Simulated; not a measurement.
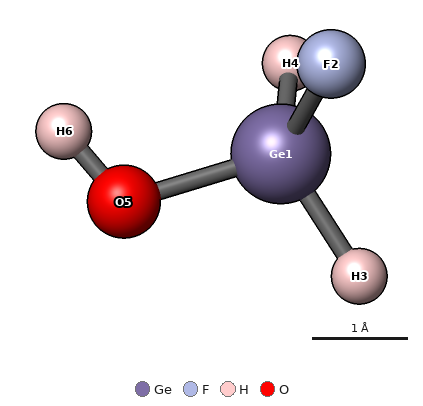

Figure 1. The starting structure (ball-and-stick view, seen at a tilt; atoms are numbered from 1 in the order of the input). Sticks mark near contacts.

Run report: GeH$_{3}$OF, molecular dynamics (part 1 of 2)

The run: molecular dynamics of GeH$_{3}$OF. Method and program: RKS LDA/def2-TZVP.

One setting was made poor on purpose. It belongs to a series of runs on one base structure; here: dynamics from the start. Figures and captions count atoms from 1; the log counts them from 0 in places.

The program's output
```
Engine: dft, aarch64-unknown-linux-gnu
Functional definition: SPW92
  exchange = slater_x
  correlation = pw_c
797 factors; their error is unknown
mean field evaluation 1: about -61208.4450 eV, gradient 7.5e1 eV
mean field evaluation 2: about -61153.2858 eV, gradient 1.8e2 eV
mean field evaluation 4: about -61215.6823 eV, gradient 2.1e1 eV
mean field evaluation 8: about -61216.3041 eV, gradient 5.7e-2 eV
mean field evaluation 16: about -61216.2901 eV, gradient 1.1e-5 eV
mean field -61216.29013506 eV, -2249.6571685718 hartree, gradient 1.1e-5 eV, S^2 0.000000; 0 other end points of the search recorded, 0 dependent functions left out
the calculation of the forces begins
reference -61216.29016408 eV, -2249.6571696383 hartree; 26, 26 occupied and 102, 102 virtual orbitals, 797 factors
md step     0: t =     0.00 fs  T =  1000.0 K  F+E_penalty+E_count = -61216.29013506 eV  E_kin = 0.517040 eV  conserved = -61215.77309507 eV  (28 SCF iters)
these checks for a lower state are left out or cut short: starts, cluster_reference, orbital_swaps, neighbouring_geometries, increment
797 factors; their error is unknown
mean field -61216.03520720 eV, -2249.6478001455 hartree, gradient 1.3e-5 eV, S^2 0.000000; 0 other end points of the search recorded, 0 dependent functions left out
[... from here on the field's lines of each further geometry are left out, up to the last ...]
md step     1: t =     4.00 fs  T =  1412.8 K  F+E_penalty+E_count = -61216.03520720 eV  E_kin = 0.730468 eV  conserved = -61215.30461878 eV  (36 SCF iters)
md step     2: t =     8.00 fs  T =   781.9 K  F+E_penalty+E_count = -61213.23810721 eV  E_kin = 0.404280 eV  conserved = -61212.83311246 eV  (35 SCF iters)
md step     3: t =    12.00 fs  T =  2079.8 K  F+E_penalty+E_count = -61213.80030408 eV  E_kin = 1.075333 eV  conserved = -61212.72329075 eV  (31 SCF iters)
md step     4: t =    16.00 fs  T = 742649.6 K  F+E_penalty+E_count = -61193.21411856 eV  E_kin = 383.979539 eV  conserved = -60622.53274723 eV  (40 SCF iters)
md step     5: t =    20.00 fs  T = 1219086.7 K  F+E_penalty+E_count = -61207.43658936 eV  E_kin = 630.316587 eV  conserved = -59258.52742102 eV  (98 SCF iters)
md step     6: t =    24.00 fs  T = 237568.6 K  F+E_penalty+E_count = -61206.08530703 eV  E_kin = 122.832453 eV  conserved = -59258.49073651 eV  (59 SCF iters)
md step     7: t =    28.00 fs  T = 69327.9 K  F+E_penalty+E_count = -61205.58235148 eV  E_kin = 35.845296 eV  conserved = -59258.49562073 eV  (69 SCF iters)
md step     8: t =    32.00 fs  T = 26361.0 K  F+E_penalty+E_count = -61205.39272575 eV  E_kin = 13.629677 eV  conserved = -59258.49820905 eV  (64 SCF iters)
md step     9: t =    36.00 fs  T = 11872.0 K  F+E_penalty+E_count = -61205.34463313 eV  E_kin = 6.138310 eV  conserved = -59258.49965946 eV  (66 SCF iters)
md step    10: t =    40.00 fs  T =  6056.0 K  F+E_penalty+E_count = -61205.37774128 eV  E_kin = 3.131203 eV  conserved = -59258.49968142 eV  (270 SCF iters)
md step    11: t =    44.00 fs  T =  3459.4 K  F+E_penalty+E_count = -61205.47364284 eV  E_kin = 1.788661 eV  conserved = -59258.49904706 eV  (55 SCF iters)
md step    12: t =    48.00 fs  T =  2245.3 K  F+E_penalty+E_count = -61205.62892563 eV  E_kin = 1.160895 eV  conserved = -59258.49803812 eV  (52 SCF iters)
md step    13: t =    52.00 fs  T =  1700.0 K  F+E_penalty+E_count = -61205.84594628 eV  E_kin = 0.878990 eV  conserved = -59258.49659973 eV  (53 SCF iters)
md step    14: t =    56.00 fs  T =  1517.7 K  F+E_penalty+E_count = -61206.13091941 eV  E_kin = 0.784697 eV  conserved = -59258.49488731 eV  (41 SCF iters)
md step    15: t =    60.00 fs  T =  1558.6 K  F+E_penalty+E_count = -61206.49291602 eV  E_kin = 0.805848 eV  conserved = -59258.49286860 eV  (42 SCF iters)
md step    16: t =    64.00 fs  T =  1754.2 K  F+E_penalty+E_count = -61206.94240808 eV  E_kin = 0.906988 eV  conserved = -59258.49141666 eV  (41 SCF iters)
md step    17: t =    68.00 fs  T =  2049.9 K  F+E_penalty+E_count = -61207.48024399 eV  E_kin = 1.059889 eV  conserved = -59258.49355551 eV  (48 SCF iters)
md step    18: t =    72.00 fs  T =  2330.3 K  F+E_penalty+E_count = -61208.06270236 eV  E_kin = 1.204844 eV  conserved = -59258.50889739 eV  (45 SCF iters)
md step    19: t =    76.00 fs  T =  2286.9 K  F+E_penalty+E_count = -61208.50890239 eV  E_kin = 1.182437 eV  conserved = -59258.55063533 eV  (45 SCF iters)
md step    20: t =    80.00 fs  T =  1519.2 K  F+E_penalty+E_count = -61208.47326456 eV  E_kin = 0.785466 eV  conserved = -59258.57667536 eV  (43 SCF iters)
md step    21: t =    84.00 fs  T =   651.0 K  F+E_penalty+E_count = -61208.13317904 eV  E_kin = 0.336615 eV  conserved = -59258.50373552 eV  (44 SCF iters)
md step    22: t =    88.00 fs  T =   910.6 K  F+E_penalty+E_count = -61208.44687346 eV  E_kin = 0.470815 eV  conserved = -59258.55234326 eV  (36 SCF iters)
md step    23: t =    92.00 fs  T =  1290.4 K  F+E_penalty+E_count = -61208.85944197 eV  E_kin = 0.667169 eV  conserved = -59258.59052609 eV  (38 SCF iters)
md step    24: t =    96.00 fs  T =  1025.7 K  F+E_penalty+E_count = -61208.88353822 eV  E_kin = 0.530345 eV  conserved = -59258.57326600 eV  (38 SCF iters)
md step    25: t =   100.00 fs  T =   663.2 K  F+E_penalty+E_count = -61208.81221649 eV  E_kin = 0.342882 eV  conserved = -59258.56422956 eV  (39 SCF iters)
md step    26: t =   104.00 fs  T =   520.8 K  F+E_penalty+E_count = -61208.82410645 eV  E_kin = 0.269251 eV  conserved = -59258.56427435 eV  (40 SCF iters)
md step    27: t =   108.00 fs  T =   557.5 K  F+E_penalty+E_count = -61208.92441243 eV  E_kin = 0.288232 eV  conserved = -59258.56952703 eV  (39 SCF iters)
md step    28: t =   112.00 fs  T =   624.2 K  F+E_penalty+E_count = -61209.04496940 eV  E_kin = 0.322755 eV  conserved = -59258.57461132 eV  (38 SCF iters)
md step    29: t =   116.00 fs  T =   612.2 K  F+E_penalty+E_count = -61209.12575901 eV  E_kin = 0.316533 eV  conserved = -59258.57964231 eV  (36 SCF iters)
md step    30: t =   120.00 fs  T =   482.9 K  F+E_penalty+E_count = -61209.13027376 eV  E_kin = 0.249659 eV  conserved = -59258.58084036 eV  (38 SCF iters)
md step    31: t =   124.00 fs  T =   316.7 K  F+E_penalty+E_count = -61209.08830356 eV  E_kin = 0.163752 eV  conserved = -59258.57518912 eV  (38 SCF iters)
md step    32: t =   128.00 fs  T =   265.6 K  F+E_penalty+E_count = -61209.09660518 eV  E_kin = 0.137328 eV  conserved = -59258.57461164 eV  (38 SCF iters)
md step    33: t =   132.00 fs  T =   311.3 K  F+E_penalty+E_count = -61209.16230783 eV  E_kin = 0.160958 eV  conserved = -59258.58242262 eV  (39 SCF iters)
md step    34: t =   136.00 fs  T =   287.7 K  F+E_penalty+E_count = -61209.18815680 eV  E_kin = 0.148763 eV  conserved = -59258.58607507 eV  (39 SCF iters)
md step    35: t =   140.00 fs  T =   159.4 K  F+E_penalty+E_count = -61209.14275576 eV  E_kin = 0.082401 eV  conserved = -59258.58235882 eV  (39 SCF iters)
md step    36: t =   144.00 fs  T =    46.5 K  F+E_penalty+E_count = -61209.09192672 eV  E_kin = 0.024061 eV  conserved = -59258.57895283 eV  (40 SCF iters)
md step    37: t =   148.00 fs  T =    34.6 K  F+E_penalty+E_count = -61209.09012949 eV  E_kin = 0.017866 eV  conserved = -59258.57910015 eV  (40 SCF iters)
md step    38: t =   152.00 fs  T =    95.0 K  F+E_penalty+E_count = -61209.13154677 eV  E_kin = 0.049101 eV  conserved = -59258.58251642 eV  (40 SCF iters)
md step    39: t =   156.00 fs  T =   136.9 K  F+E_penalty+E_count = -61209.16779981 eV  E_kin = 0.070761 eV  conserved = -59258.58547964 eV  (39 SCF iters)
the calculation of the forces begins
reference -61209.16455395 eV, -2249.3953082958 hartree; 26, 26 occupied and 102, 102 virtual orbitals, 797 factors
797 factors; their error is unknown
mean field evaluation 480: about -60895.2453 eV, gradient 2.1e2 eV
mean field evaluation 512: about -61180.6958 eV, gradient 7.7e1 eV
mean field evaluation 544: about -61207.1621 eV, gradient 2.1e1 eV
mean field -61209.16451168 eV, -2249.3953067425 hartree, gradient 3.4e-5 eV, S^2 0.000000; 7 other end points of the search recorded, 0 dependent functions left out
the calculation of the forces begins
reference -61209.16455395 eV, -2249.3953082958 hartree; 26, 26 occupied and 102, 102 virtual orbitals, 797 factors
md step    40: t =   160.00 fs  T =   108.0 K  F+E_penalty+E_count = -61209.16451168 eV  E_kin = 0.055817 eV  conserved = -59258.58533201 eV  (366 SCF iters)
```

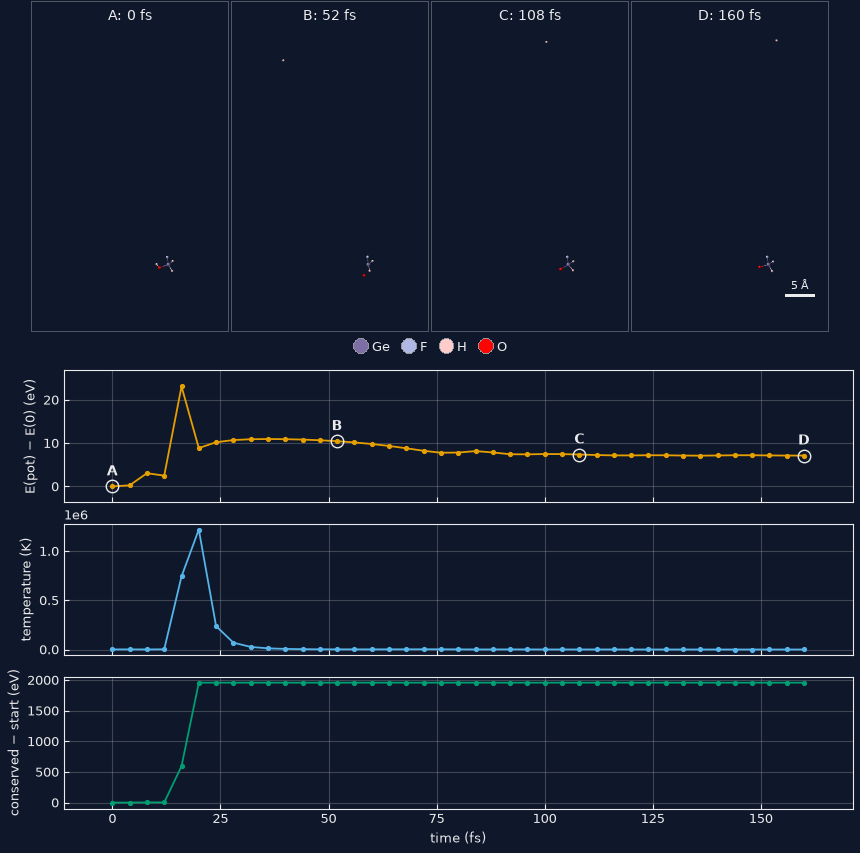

Figure 2. Frames of the molecular dynamics (ball-and-stick, seen at a tilt) above the curves, on which the letters mark them. The trajectory kept here has 41 frames over 160 fs. The temperature starts at 1000 K, ranges from 35 to 1219087 K and averages 506 K over the second half. The potential energy ends 7.126 eV above its first value. The conserved quantity stays within 2000 eV. After an unweighted best fit of the last frame on the first, the root-mean-square displacement is 15.95 Å, and H6 has moved furthest (35.46 Å).

```
Total energy: -61209.16455395 eV, -2249.3953082958 hartree
Atom 0 at     0.150067     0.158165    -0.254446 Å, force    -0.069001    -0.433732     0.488555 eV/Å
Atom 1 at    -0.090343    -0.555335     1.324680 Å, force     0.095611     0.478225    -0.094477 eV/Å
Atom 2 at     1.608095     0.704449    -0.308744 Å, force    -0.092461     0.056300     0.081783 eV/Å
Atom 3 at    -0.964037     1.221922    -0.454690 Å, force     0.067972     0.027206     0.071995 eV/Å
Atom 4 at    -0.001436    -1.119834    -1.367129 Å, force    -0.002141    -0.128005    -0.547799 eV/Å
Atom 5 at   -14.515687    -9.948297    40.934612 Å, force     0.000019     0.000006    -0.000057 eV/Å
Dipole moment:    -1.136570    -0.196115     3.485896 e Å
```

Trajectory as extended XYZ (Å, eV, eV/Å), 41 frames, from step=0 to step=40
```
6
Properties=species:S:1:pos:R:3:forces:R:3 step=0 time_fs=0.0 energy=-61216.29014 temperature=1000.0
Ge    0.0451   -0.0134   -0.0032   -0.0026  -0.0017   0.0025
F     0.1383    0.1080    1.7270    0.0002   0.0020  -0.0037
H     1.4753   -0.0162   -0.5490    0.0007  -0.0011   0.0003
H    -0.8978    1.1289   -0.4257   -0.0015  -0.0048   0.0028
O    -0.6098   -1.5974   -0.3852   -0.0027  -0.0016   0.0006
H    -1.5415   -1.6995   -0.1226    0.0058   0.0072  -0.0024
6
Properties=species:S:1:pos:R:3:forces:R:3 step=1 time_fs=4.0 energy=-61216.03521 temperature=1412.8
Ge    0.0435   -0.0087   -0.0003    1.2963  -0.1773  -1.0740
F     0.1321    0.1025    1.7053   -0.0890  -0.0722   0.8077
H     1.5819   -0.0532   -0.4842   -1.1295   0.0554   0.1566
H    -0.7921    1.2615   -0.3579    0.0224  -0.4302  -0.1092
O    -0.6196   -1.6164   -0.3959    3.3506   1.4121  -1.9019
H    -1.3655   -1.7271    0.1112   -3.4508  -0.7878   2.1208
6
Properties=species:S:1:pos:R:3:forces:R:3 step=2 time_fs=8.0 energy=-61213.23811 temperature=781.9
Ge    0.0447   -0.0043    0.0004    0.0444  -0.4507  -0.9430
F     0.1251    0.0964    1.6902   -0.1273  -0.0808   1.5495
H     1.5156   -0.0817   -0.3954    0.1981   0.0045  -0.3741
H    -0.6830    1.3281   -0.3068   -0.2149  -0.3087  -0.2698
O    -0.5970   -1.6218   -0.4249   -3.4703  -0.1184   3.5088
H    -1.7180   -1.8754    0.6698    3.5700   0.9541  -3.4715
6
Properties=species:S:1:pos:R:3:forces:R:3 step=3 time_fs=12.0 energy=-61213.80030 temperature=2079.8
Ge    0.0459   -0.0010   -0.0010   -0.3236  -0.8600  -0.8212
F     0.1171    0.0896    1.6877   -0.1907  -0.1048   1.6842
H     1.4796   -0.1095   -0.3639    0.9927  -0.0314  -0.5990
H    -0.6069    1.3474   -0.2971   -0.4890  -0.0335  -0.3771
O    -0.6079   -1.6283   -0.4201   -3.3893  -0.0020   4.2861
H    -1.5236   -1.8775    0.6966    3.3999   1.0318  -4.1730
6
Properties=species:S:1:pos:R:3:forces:R:3 step=4 time_fs=16.0 energy=-61193.21412 temperature=742649.6
Ge    0.0465    0.0005   -0.0041    1.9004  -0.4655  -1.5278
F     0.1075    0.0820    1.6988   -0.2420  -0.2448   0.8762
H     1.5956   -0.1420   -0.4242   -1.0280   0.2008   0.0640
H    -0.6057    1.3616   -0.3451   -0.3316  -0.4061  -0.2636
O    -0.6514   -1.6349   -0.3740   57.6508  34.3532 -164.3942
H    -0.8091   -1.7217    0.0846  -57.9496 -33.4375 165.2453
6
Properties=species:S:1:pos:R:3:forces:R:3 step=5 time_fs=20.0 energy=-61207.43659 temperature=1219086.7
Ge    0.0500    0.0007   -0.0085    0.4630  -1.5405  -3.9532
F     0.1002    0.0758    1.7113   -0.3600  -0.5872   0.2431
H     1.5394   -0.1370   -0.4527   -0.0071   0.0129   0.1795
H    -0.6458    1.3203   -0.4065   -0.2355  -0.1859   0.0779
O    -0.2316   -1.3729   -1.6185    0.1396   2.3007   3.4527
H    -7.4963   -5.7352   20.0146    0.0000   0.0000  -0.0001
6
Properties=species:S:1:pos:R:3:forces:R:3 step=6 time_fs=24.0 energy=-61206.08531 temperature=237568.6
Ge    0.0522   -0.0016   -0.0163    0.7253  -0.5141  -3.1068
F     0.0951    0.0700    1.7177   -0.4147  -0.5994  -0.1652
H     1.5157   -0.1336   -0.4450    0.2827  -0.0899   0.1491
H    -0.6874    1.2834   -0.4231   -0.3442  -0.1493   0.0674
O    -0.0597   -1.2507   -2.1018   -0.2492   1.3527   3.0556
H   -10.2190   -7.3694   28.1292    0.0000   0.0000   0.0000
6
Properties=species:S:1:pos:R:3:forces:R:3 step=7 time_fs=28.0 energy=-61205.58235 temperature=69327.9
Ge    0.0544   -0.0035   -0.0250    0.9686  -0.2002  -2.4726
F     0.0901    0.0634    1.7199   -0.4105  -0.5654  -0.4396
H     1.5364   -0.1422   -0.4241    0.0369  -0.0537   0.1712
H    -0.7474    1.2481   -0.4236   -0.2720  -0.1715   0.0451
O     0.0235   -1.1805   -2.3185   -0.3231   0.9909   2.6959
H   -11.5642   -8.1767   32.1382    0.0000   0.0000   0.0000
6
Properties=species:S:1:pos:R:3:forces:R:3 step=8 time_fs=32.0 energy=-61205.39273 temperature=26361.0
Ge    0.0573   -0.0050   -0.0343    0.9752  -0.1084  -2.0952
F     0.0845    0.0560    1.7184   -0.4049  -0.5402  -0.5997
H     1.5529   -0.1537   -0.3912   -0.0775   0.0062   0.1292
H    -0.8154    1.2067   -0.4184   -0.1548  -0.2007   0.0256
O     0.0696   -1.1319   -2.4245   -0.3380   0.8431   2.5401
H   -12.3503   -8.6485   34.4811    0.0000   0.0000   0.0000
6
Properties=species:S:1:pos:R:3:forces:R:3 step=9 time_fs=36.0 energy=-61205.34463 temperature=11872.0
Ge    0.0609   -0.0061   -0.0440    0.7719  -0.1487  -1.8502
F     0.0782    0.0475    1.7134   -0.4028  -0.5265  -0.6674
H     1.5539   -0.1604   -0.3535    0.0722   0.0419   0.0278
H    -0.8791    1.1545   -0.4118   -0.1011  -0.1474  -0.0144
O     0.0968   -1.0937   -2.4731   -0.3402   0.7807   2.5043
H   -12.8601   -8.9545   36.0004    0.0000   0.0000   0.0000
6
Properties=species:S:1:pos:R:3:forces:R:3 step=10 time_fs=40.0 energy=-61205.37774 temperature=6056.0
Ge    0.0648   -0.0072   -0.0540    0.7345  -0.2530  -1.8001
F     0.0710    0.0380    1.7053   -0.3972  -0.5189  -0.6726
H     1.5639   -0.1596   -0.3237    0.0738   0.0890  -0.0249
H    -0.9364    1.0992   -0.4091   -0.0739  -0.0775  -0.0468
O     0.1129   -1.0609   -2.4863   -0.3372   0.7604   2.5443
H   -13.2137   -9.1667   37.0544    0.0000   0.0000   0.0000
6
Properties=species:S:1:pos:R:3:forces:R:3 step=11 time_fs=44.0 energy=-61205.47364 temperature=3459.4
Ge    0.0690   -0.0084   -0.0646    0.7686  -0.3154  -1.9152
F     0.0630    0.0275    1.6947   -0.3848  -0.5188  -0.6412
H     1.5810   -0.1473   -0.3054   -0.0421   0.1376  -0.0357
H    -0.9878    1.0487   -0.4133   -0.0098  -0.0657  -0.0445
O     0.1218   -1.0306   -2.4748   -0.3318   0.7623   2.6367
H   -13.4708   -9.3210   37.8205    0.0000   0.0000   0.0000
6
Properties=species:S:1:pos:R:3:forces:R:3 step=12 time_fs=48.0 energy=-61205.62893 temperature=2245.3
Ge    0.0736   -0.0099   -0.0762    0.6648  -0.3502  -2.0961
F     0.0543    0.0158    1.6822   -0.3677  -0.5319  -0.5890
H     1.5881   -0.1195   -0.2964    0.0009   0.1556  -0.0518
H    -1.0278    1.0019   -0.4224    0.0273  -0.0493  -0.0329
O     0.1257   -1.0014   -2.4438   -0.3253   0.7758   2.7699
H   -13.6642   -9.4371   38.3969    0.0000   0.0000   0.0000
6
Properties=species:S:1:pos:R:3:forces:R:3 step=13 time_fs=52.0 energy=-61205.84595 temperature=1700.0
Ge    0.0784   -0.0118   -0.0891    0.5973  -0.4042  -2.3265
F     0.0449    0.0030    1.6682   -0.3435  -0.5590  -0.5375
H     1.5938   -0.0770   -0.2965    0.0605   0.1616  -0.0502
H    -1.0550    0.9591   -0.4340    0.0013   0.0054  -0.0265
O     0.1259   -0.9722   -2.3961   -0.3157   0.7963   2.9407
H   -13.8136   -9.5267   38.8420    0.0000   0.0000   0.0000
```

Timing: the LDA/def2-TZVP dynamics run behind this (6 atoms in its input) took 28 s of wall time on 4 threads of Arm Neoverse V1, with a peak memory of 0.2 GiB. The command was `dft run input.yaml --threads 4 --pin off --max-ram 5120MiB --backend cpu --events-out ev --progress --plain --runs-dir out`. The host was shared with other jobs. The program was a development build.
